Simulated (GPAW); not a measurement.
# Zn chain with a Cu atom on top of one atom: one junction, four ways to compute it

The conductance of a Zn chain with a Cu atom on top of one atom at zero bias, for electrons of each energy, on one geometry (GPAW), by PBE and DZP basis; PBE and SZP basis; PBE and SZ basis; revPBE and DZP basis. SZ, SZP and DZP are atomic-orbital bases of growing size. The atoms stand where they were built, without relaxation. Both spins are treated alike.

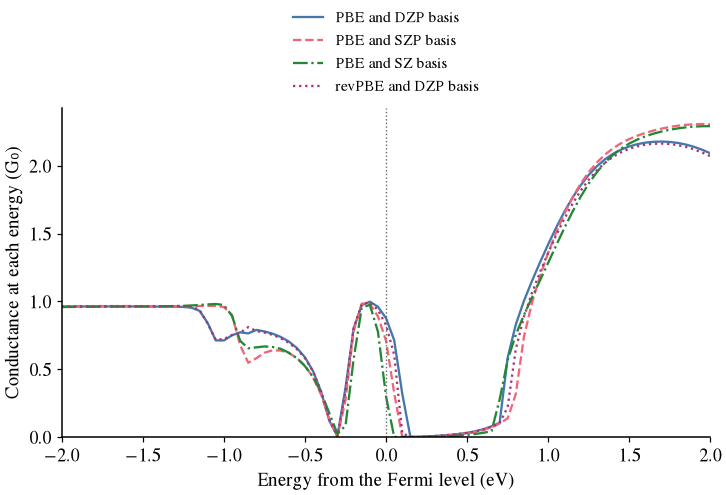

| run | conductance at the Fermi level (G₀ = 2e²/h) |
| --- | --- |
| PBE and DZP basis | 0.876 |
| PBE and SZP basis | 0.709 |
| PBE and SZ basis | 0.297 |
| revPBE and DZP basis | 0.824 |

At the Fermi level the largest conductance, 0.876 G₀ (PBE and DZP basis), is 2.9 times the smallest, 0.297 G₀ (PBE and SZ basis). The largest difference from the first one anywhere in the window is 0.71 G₀. Peaks and dips narrower than the step between energies can be missed or misdrawn.

Measured cost of this study's runs, whether or not they are used above (GPAW, transmission, Zn13Cu, 14 atoms, k-mesh 1×1×3, transverse mesh 1×1), all on 1 thread of Arm Neoverse V2, shared host:

| level | basis | wall time |
| --- | --- | --- |
| PBE, LCAO | dzp | 50 s |
| PBE, LCAO | szp(dzp) | 39 s |
| PBE, LCAO | sz(dzp) | 31 s |
| revPBE, LCAO | dzp | 52 s |
